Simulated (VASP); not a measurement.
Fe: spin moment in the PAW sphere.

Computed with VASP 6.6.1: PBEsol, spin-polarised from a ferromagnetic start; plane waves and PAW (Fe). Settings: 2×2×2 k-mesh, PAW datasets (Fe), PAW release PBE 64, ENCUT 280 eV, ISMEAR 1, SIGMA 0.15 eV. The run is spin-polarised, with a total moment of 109.76 μB a cell. The band met its force threshold after 7 steps. Cell and mesh are small and were not tested. The band started on a straight line, so other routes may lie lower.

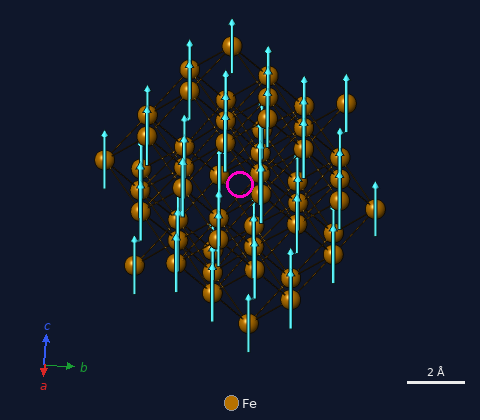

Spin moment in the PAW sphere as arrows, the longest 2.23 μB. Up and down stand for the sign. Atoms within 5 Å of the centre. A ring marks the centre wherever it is empty. Arrows give size and sign along the axis of quantisation, drawn up and down the page.

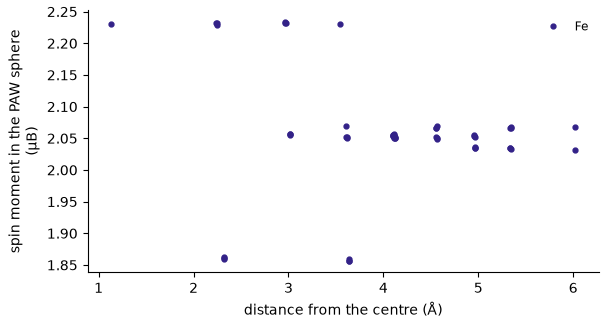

Spin moment in the PAW sphere against distance from the centre.

**Question.** What does this show?

Of the spin moment in the PAW sphere by atom, the largest in size is 2.23 μB, on Fe51. The site moments add up to 109.06 μB, near the cell's 109.76 μB; the rest lies between the atoms. Symmetry leaves 7 kinds of site among the 53 atoms, and equivalent atoms carry values of equal size.

Measured cost of this study's runs, whether or not they are used above (VASP, PBEsol, spin-polarised, Fe), all on 6 MPI ranks of Intel Xeon 6975P-C (Granite Rapids), shared host:

| run | atoms | k-mesh | cutoff | runs | wall time |
| --- | --- | --- | --- | --- | --- |
| cell relaxation | 1 | 16×16×16 | 350 eV | 2 | 2.6 to 7.8 s each |
| relaxation of atoms | 53 | 2×2×2 | 280 eV | 2 | 9.4 to 10 min each |
| nudged elastic band | 53 | 2×2×2 | 280 eV | 1 | 19 min |

[Hosts, paths, dates, database ids (printed as entryN), source tags and the programs' standing remarks are cut or masked in the printed files.]

[Runs that stopped without an error message from VASP are left out.]
